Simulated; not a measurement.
# Where the states of glassy 56SiO₂-19BaO-25CaO (mol %) lie

Glassy 56SiO₂-19BaO-25CaO (mol %). The cell has 82 atoms. It was melted and quenched with a classical force field, then relaxed with the functional used here. Computed with revPBE (a plane-wave cutoff of 420 eV and the Γ point alone). The curves show what each element contributes.

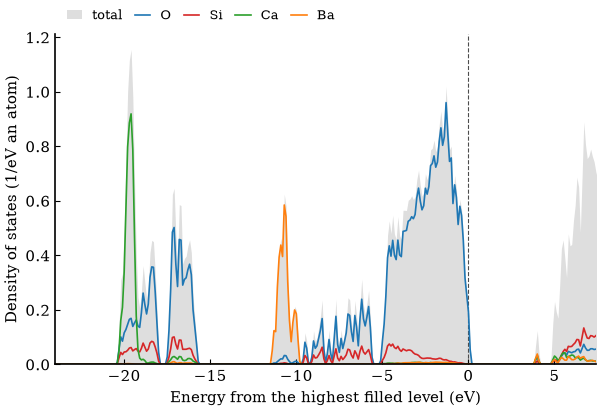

Filled and empty levels are 4.0 eV apart. Only the Γ point was run; other k-points may narrow this a little. The uppermost 1.5 eV of filled states are almost all O p. The coloured curves come from projections on atomic orbitals, which miss part of the empty states. The lone peak at 4.0 eV is a single level: the Γ point catches only the bottom of that band, and more k-points would fill the empty stretch above it. Gaps from revPBE are as a rule too small. Another cell of the same composition would give somewhat different levels, above all at the edges of the gap, where single levels can stand apart from the rest.

Cost of the run (SCF and DOS, revPBE, Ba3Ca4Si9O25, 82 atoms, k-mesh 1×1×1, cutoff 420 eV): 24 s of wall time on 4 threads of Arm Neoverse V1, shared host.
